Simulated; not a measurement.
# W: single-point calculation

The run: single-point calculation of W (Im-3m, 1 atom in the cell). Method and program: DFT PBE, scalar-relativistic, plane waves, PAW, no spin polarisation.

Figures and captions count atoms from 1; the log counts them from 0 in places.

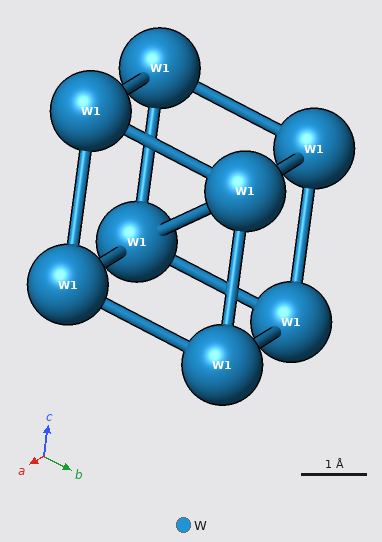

**Figure 1.** The structure (ball-and-stick view of the cell of the calculation, seen slightly off an axis; atoms are numbered from 1 in the order of the input). Near neighbours in the crystal (not all of them lie inside the picture): W has 8 W at 2.74 Å.

The input:
```yaml
crystal:
  lattice:
    - [-1.5799983977, 1.5799983977, 1.5799983977]
    - [1.5799983977, -1.5799983977, 1.5799983977]
    - [1.5799983977, 1.5799983977, -1.5799983977]
  atoms:
    - { symbol: W, position: [0.0, 0.0, 0.0] }
basis:
  ecutwfc: 420
kpoints:
  mp_grid: { grid: [8, 8, 8] }
hamiltonian:
  xc: pbe
scf:
  occupations: { method: gaussian, width: 0.1 }
output:
  forces: true
  stress: true
  eigenvalues: true
```

Run on 2 threads of Arm Neoverse V1, 24 GiB of memory available, shared host.

Launch command:
```bash
dft run input.yaml --threads 2 --pin off --max-ram 5632MiB --backend cpu --events-out ev --progress --plain --runs-dir out
```

The program's output:
```
Engine: dft, aarch64-unknown-linux-gnu
Pseudopotentials: kind: paw
Pseudopotential: W, paw, valence charge 14, recommended cutoff 420 eV (normal), W.paw
Functional definition: PBE
  parameter kappa = 0.804
  parameter beta = 0.06672455060314922
  exchange = pbe_x(kappa = kappa, mu = beta*pi^2/3)
  correlation = pbe_c(beta = beta)
Crystal: 1 atoms, lattice volume = 15.777 Å³
Basis set: ecut = 420 eV, 321 PW (Γ), exchange–correlation on 40×40×40 points (8 copies of the dense FFT grid, shifted against one another)
Bands: 11, of which v1, the nominal top of the filled ones, is band 7 counted from 1 (6 counted from 0)
Symmetry: 48 space group operations
Space group: Im-3m (ITA 229), of the structure as read, at distance tolerance 2.5e-5 Å
k-points: 29 of 512
Non-local potential: W, projectors of the file, l = 0: 3, l = 1: 2, l = 2: 2, l = 3: 1
PAW form: soft (Blöchl's): semilocal exchange-correlation on the pseudo side does not see the compensation charge
PAW one-centre angular grid: W, 590 points (default); XC on 64 Gauss nodes
Initial density: superposition of atomic densities (neutral atoms: chi_scale 0, normalization atom), corrected by the library's trained network
Initial wavefunctions: pseudopotential atomic-orbital guess
Functional: x = pbe(κ = 0.804, μ = 0.2195149727645171), c = pbe(β = 0.06672455060314922)
SCF iter   1: F=—  HF=-10384.816035 eV  |F-HF|=—  |Δ(HF+E_count)|=         —  Δρ=2.39e-3  dr2=2.24e-4  ethr=1.77e-3  ⟨swp⟩=5.0  Hψ=1691  notcnv=0
preconditioner: auto → none  [insulator: Δε(μ)=0.578 eV  Ē_g=9.108 eV  σ=0.100 eV  W_gap=1.00  n_scr=0 (ndim 8)  ℏωp=22.9 eV  f_vac=0.000  D(μ)=0.00/eV (n_scr^D=0)  ε∞_Penn≈7.3]
SCF iter   2: F=—  HF=-10384.815748 eV  |F-HF|=—  |Δ(HF+E_count)|=   2.86e-4  Δρ=1.23e-3  dr2=5.50e-5  ethr=1.60e-6  ⟨swp⟩=2.4  Hψ=692  notcnv=0
SCF iter   3: F=—  HF=-10384.815772 eV  |F-HF|=—  |Δ(HF+E_count)|=   2.41e-5  Δρ=1.82e-4  dr2=4.21e-6  ethr=3.93e-7  ⟨swp⟩=2.0  Hψ=468  notcnv=0
SCF iter   4: F=—  HF=-10384.815771 eV  |F-HF|=—  |Δ(HF+E_count)|=   1.43e-6  Δρ=9.47e-5  dr2=1.29e-6  ethr=3.01e-8  ⟨swp⟩=2.0  Hψ=518  notcnv=0
SCF iter   5: F=—  HF=-10384.815770 eV  |F-HF|=—  |Δ(HF+E_count)|=   5.68e-7  Δρ=2.82e-5  dr2=1.19e-7  ethr=9.24e-9  ⟨swp⟩=3.0  Hψ=501  notcnv=0
SCF iter   6: F=-10384.815770 eV  HF=-10384.815770 eV  |F-HF|=2.11e-9  |Δ(HF+E_count)|=   5.60e-8  Δρ=3.98e-6  dr2=2.51e-9  ethr=7.14e-10  ⟨swp⟩=4.8  Hψ=1121  notcnv=0
SCF 1 converged in 6 iterations: F = -10384.815770 eV  dr2 = 2.51e-9
  greatest PAW one-centre occupation: 1.000 electrons in one spin orbital (limit 2), on the W atom at site 0 (counted from 0), in its partial waves of l = 0
```

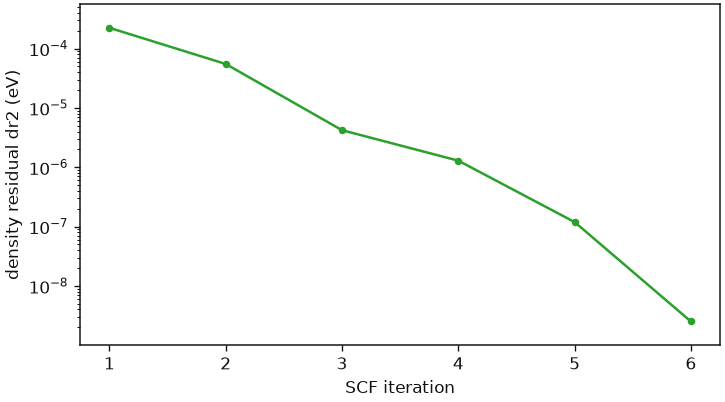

**Figure 2.** Convergence of the self-consistent field: density residual dr2 against the SCF iteration. The residual falls at every step.

```
SCF converged after 6 iterations
Free energy (F): -10384.815770 eV
Harris-Foulkes:  -10384.815770 eV  (|F-HF|=2.11e-9)
Internal energy: -10384.815769 eV  (E = F + TS)
E sigma→0 (E₀):  -10384.815770 eV
Entropy (-TS):   -0.000001 eV (-0.001 meV/atom)
Fermi energy:    22.517136 eV
--- Per-component energies (eV) ---
  E_band       = -79.720326
  E_kinetic    = 450.689104
  E_local      = -595.271863  (includes V_loc(G=0)·N_el)
  E_nonlocal   = 0.328799
  E_hartree    = 214.346467
  E_xc         = -267.243908
  E_vxc        = -239.188185  (∫ρ·V_xc dr)
  E_paw        = -8562.485509  (= ΣΔE_a)
  E_vpaw       = -124.969594  (= ΣTr[D̂ρ^β])
  E_aug_tail   = -0.000057  (compensation charges beyond the density's cutoff)
  E_ewald      = -1625.178802
  E_smearing   = -0.000001  (= −TS)
  E_closure    = -0.000000  (closes the sum)
  Σ components = -10384.815770   (vs F -10384.815770, Δ=0.00e0)
--- Forces (eV/Å), atoms counted from 1 ---
  atom   1  W      0.00000000    -0.00000000     0.00000000
  max |Σ_I F_I| component: 4.52e-32 eV/Å
--- Stress (GPa, compression-positive) ---
        7.577719       0.000000       0.000000
        0.000000       7.577719       0.000000
       -0.000000      -0.000000       7.577719
  P = ⅓ Tr σ = 7.5777 GPa (75.777 kbar)
--- Band table (eV; the first three rows and the last of 29) ---
  k-point 0: bands = ["-51.3568", "-14.9492", "-14.9492", "-14.9492", "13.0872", "21.4980", "21.4980", "21.4980", "25.0048", "25.0048", "37.2650"]
  k-point 1: bands = ["-51.3368", "-15.1553", "-15.0137", "-14.9503", "13.8219", "21.0690", "21.3526", "22.2288", "24.4608", "25.0235", "37.8083"]
  k-point 2: bands = ["-51.2882", "-15.6319", "-15.1663", "-14.9529", "15.5134", "20.1779", "20.8796", "24.2890", "24.3792", "25.2030", "37.5054"]
  k-point 28: bands = ["-51.1166", "-15.8670", "-15.8670", "-15.8670", "16.8657", "16.8657", "27.9381", "27.9381", "27.9381", "31.0277", "31.0277"]
```

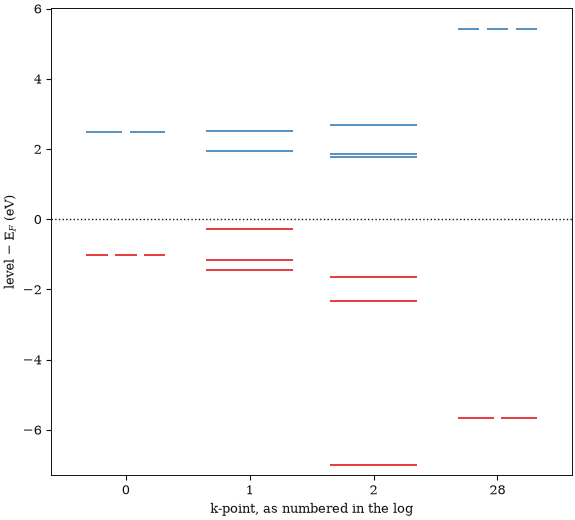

**Figure 3.** Kohn–Sham levels near the Fermi level (dotted) at the few k-points that the log prints; levels within 0.02 eV of each other stand side by side. The system is metallic on the full mesh.

Key numbers:

- outcome: converged
- space group (tolerance 0.01 Å): Im-3m (229)
- electrons treated: 14
- free energy: −10384.8158 eV
- Fermi energy: 22.517 eV
- gap on the k-point mesh: none (metallic)
- pressure: 7.58 GPa
- largest force (length of the vector): under 0.001 eV/Å
- peak memory: 0.25 GiB

Spin–orbit coupling is left out, which matters for W. The cell is under a pressure of 7.6 GPa at this level, so it is not at its equilibrium volume.
